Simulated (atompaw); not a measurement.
**Pseudopotential generation for Ti**

- system: titanium (Ti, Z = 22), core [Ne], reference valence 3s2 3p6 3d2 4s0 4p0 (an ion of charge +2), valence charge 12.
- method: PAW (atompaw) potential, LDA (PW92), non-relativistic, made with atompaw 4.2.0.5

## The input
```
Ti 22
LDA-PW loggrid 1500 logderivrange -8 5 326
4 4 3 0 0 0
4 0 0
4 1 0
3 2 2
0 0 0
c
c
v
v
c
v
v
v
2
2.65 2.30 2.26 1.55
n
n
y
-0.7
n
custom rrkj gramschmidtortho sinc
bessel
1.70
2.65
1.45
2.65
2.65
2.65
```

The lines that ask for output files, and the closing END, are left off the end of the input.

Hardware: 1 CPU thread, shared host.

Launched with:
```bash
atompaw < Ti.input > Ti.log
```

## The program's output
```
 Completed calculations for Ti (AE)

 Exchange-correlation type: LDA, Perdew-Wang correlation

 Radial integration grid is logarithmic
 r0 =   3.7230371E-04 h =   8.1906817E-03   n =      1500 rmax =   8.0000000E+01

 Non-relativistic calculation

 AEatom converged in  31 iterations
   nz     =  22.00
   delta  =       2.457921409660E-17

 All Electron Orbital energies:
  n  l      occupancy      energy
  1  0      2.0000000E+00 -3.5574771E+02
  2  0      2.0000000E+00 -4.0084878E+01
  3  0      2.0000000E+00 -5.6878918E+00
  4  0      0.0000000E+00 -1.2345174E+00
  2  1      6.0000000E+00 -3.3742020E+01
  3  1      6.0000000E+00 -4.0162522E+00
  4  1      0.0000000E+00 -9.0460853E-01
  3  2      2.0000000E+00 -1.4737870E+00

 Total energy
   Total                    :    -1692.98353829690518

 ---
 Completed calculations for Ti (SC)

 Exchange-correlation type: LDA, Perdew-Wang correlation

 Radial integration grid is logarithmic
 r0 =   3.7230371E-04 h =   8.1906817E-03   n =      1500 rmax =   8.0000000E+01

 Non-relativistic calculation

 SCatom converged in   1 iterations
   nz     =  22.00
   delta  =       3.044166446545E-17

 Valence Electron Orbital energies:
  n  l      occupancy      energy
   3  0      2.0000000E+00 -5.6878918E+00
   4  0      0.0000000E+00 -1.2345174E+00
   3  1      6.0000000E+00 -4.0162522E+00
   4  1      0.0000000E+00 -9.0460853E-01
   3  2      2.0000000E+00 -1.4737870E+00

 Total energy
   Total                    :    -1692.98353829531015
   Valence                  :     -177.18001297820868

 PAW parameters:
       lmax =            2
         rc =    2.6500200724104848
        irc =         1084
   rc_shape =    2.3055162834741187
    rc_vloc =    2.2680503935077647
    rc_core =    1.5559310810407270
   Vloc: truncated form - Vps(r)=A.sin(qr)/r for r<rc
   Projector type: RRKJ pseudization + Gram-Schmidt ortho.
   Sinc^2 compensation charge shape zeroed at   2.3055E+00

 Number of basis functions     6
 No.   n  nodes  l      Energy         Cp coeff         Occ
  1    3    2    0   -0.5687892E+01  0.1000000E+01  0.2000000E+01
  2    4    3    0   -0.1234517E+01  0.6007940E+00  0.0000000E+00
  3    3    1    1   -0.4016252E+01  0.1000000E+01  0.6000000E+01
  4    4    2    1   -0.9046085E+00  0.7736921E+00  0.0000000E+00
  5    3    0    2   -0.1473787E+01  0.1000000E+01  0.2000000E+01
  6  999    1    2   -0.7000000E+00  0.5949551E+00  0.0000000E+00

 Eigenvalues of overlap operator (in the basis of projectors):
    1        9.40729719E-02
    2        3.52234183E-01
    3        5.83714769E-01
    4        7.62825531E+00
    5        8.98729713E+00
    6        3.77799065E+01

 Orbital leakage outside PAW augmentation regions
   orb  is_core?  %out_of_sphere
   1 0    T          -0.00
   2 0    T           0.00
   3 0    F           0.14
   4 0    F          57.73
   2 1    T           0.00
   3 1    F           0.49
   4 1    F          73.87
   3 2    F           6.90

 Summary of PAW energies
   Total valence energy     :   -177.18096733729075
   Smooth energy            :     34.62680061541111
   One center               :   -211.80776795270185
   Smooth kinetic           :     35.63444577312161
   Vloc energy              :      7.69055443835491
   Smooth exch-corr         :    -11.74772357564820
   One-center xc            :    -67.18838918727612
```

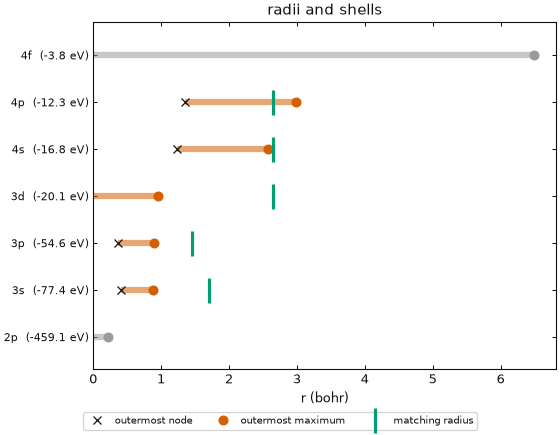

**Figure 1.** Outer shells of the all-electron reference atom: each bar runs from the outermost node (or the nucleus) to the outermost maximum of u(r); the tick is the radius chosen for the pseudo-wave. Shells without a tick have no pseudo-wave of their own. Levels, nodes and maxima are from ld1.x, non-relativistic.

- Radii against the shells: 3s: 1.70 bohr, outside the maximum; 3p: 1.45 bohr, outside the maximum; 3d: 2.65 bohr, outside the maximum; 4s: 2.65 bohr, outside the maximum; 4p: 2.65 bohr, between node and maximum.

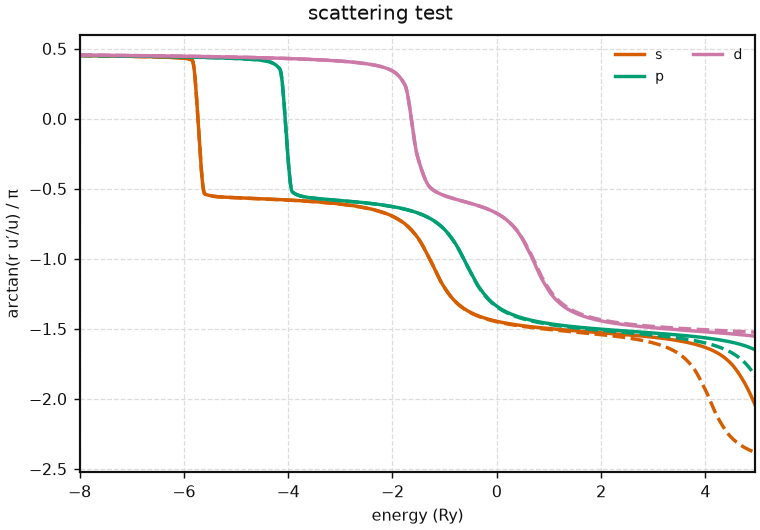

**Figure 2.** Unwrapped phase arctan(r u′/u) in units of π against energy, all-electron (solid) and pseudo (dashed); the pseudo phase is matched to the all-electron one at the reference energy. Here u = r R(r). A near-vertical step is a level narrower than the spacing of the points behind the curves.

- Range over which the phases agree within 0.05 rad: s: up to about 2.2 Ry; p: up to about 3.1 Ry; d: up to about 4.2 Ry.
- First channel to depart above its reference energy: the s channel: its phase error passes 0.05 rad 3.4 Ry above its reference energy, against 4.0 Ry for p.

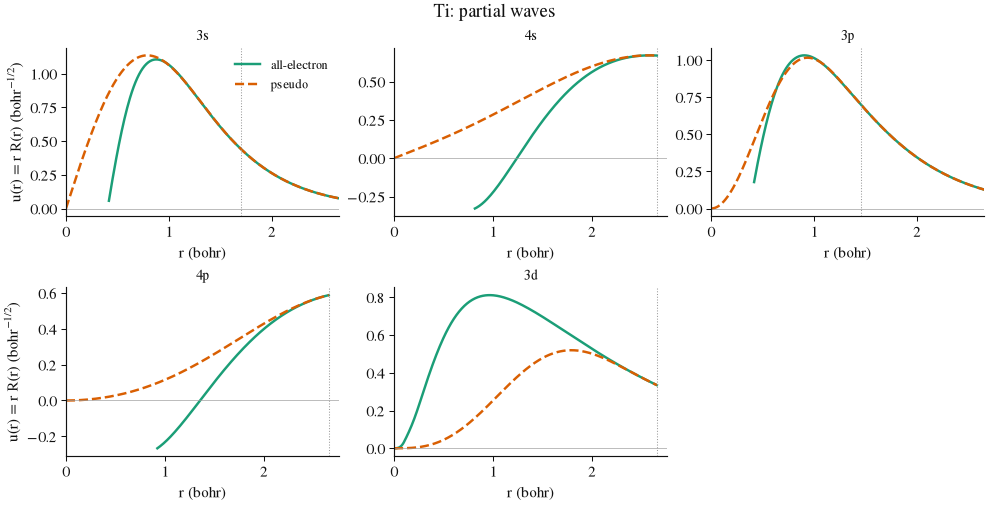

**Figure 3.** Partial waves u(r) = r R(r), all-electron (solid) and pseudo (dashed). Dotted lines mark the matching radii. The innermost oscillations of some all-electron curves aren't drawn. Pseudo-waves: 3s has no node; 4s has no node; 3p has no node; 4p has no node; 3d has no node. 4s and 4p have no node although a lower shell of the same l is in the valence; a PAW or ultrasoft set allows that, since orthogonality runs through the overlap operator.

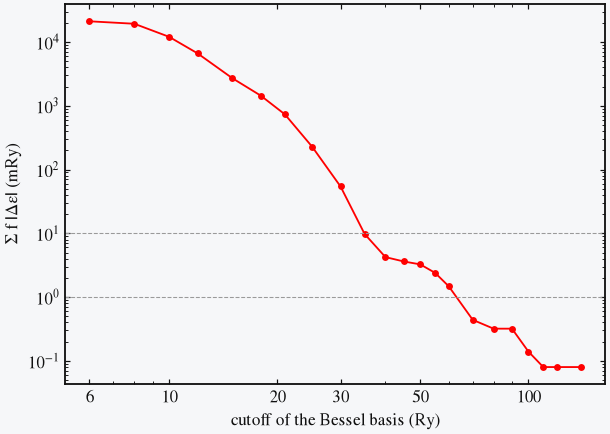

**Figure 4.** The pseudo-atom Hamiltonian at the reference potential is diagonalised in spherical Bessel functions (20 bohr box) up to the cutoff. Curve: occupation-weighted sum of the valence levels' distances from their values at 400 Ry.

- Error at 60 Ry: about 1.5 mRy.
- Cutoffs for 10 and 1 mRy in the occupation-weighted sum of levels: 35 Ry and 70 Ry, on the ladder of cutoffs that was run.

## Results in brief

- outcome: generated
- cutoffs needed: 35 Ry and 70 Ry (the cutoffs, on a coarse ladder, from which the occupation-weighted sum of valence levels, in a spherical-Bessel basis at the reference potential, stays within 10 and 1 mRy of its value at 400 Ry); ghost states and empty shells don't enter this sum
- ghost test: no ghost state below the valence levels in the s, p, d, f channels (spherical-Bessel basis up to 400 Ry, 20 bohr box)
- lowest eigenvalue of the overlap operator S in a Bessel basis (separate test): 0.14 (d channel)
- overlap eigenvalues printed by atompaw (projector basis): 0.0941, 0.352, 0.584, 7.63, 8.99, 37.8
- share of each valence orbital outside the PAW sphere: 3s 0 %, 4s 58 %, 3p 0 %, 4p 74 %, 3d 7 %
- range over which the phases arctan(r u′/u) at the test radius agree within 0.05 rad (a looser test near the poles than one of phase shifts): s: up to about 2.2 Ry; p: up to about 3.1 Ry; d: up to about 4.2 Ry
- valence energy, all-electron and PAW: −177.1800 and −177.1810 Ry

Run time: the atompaw run behind this needed 0.41 s of wall time on one thread (processor not recorded).
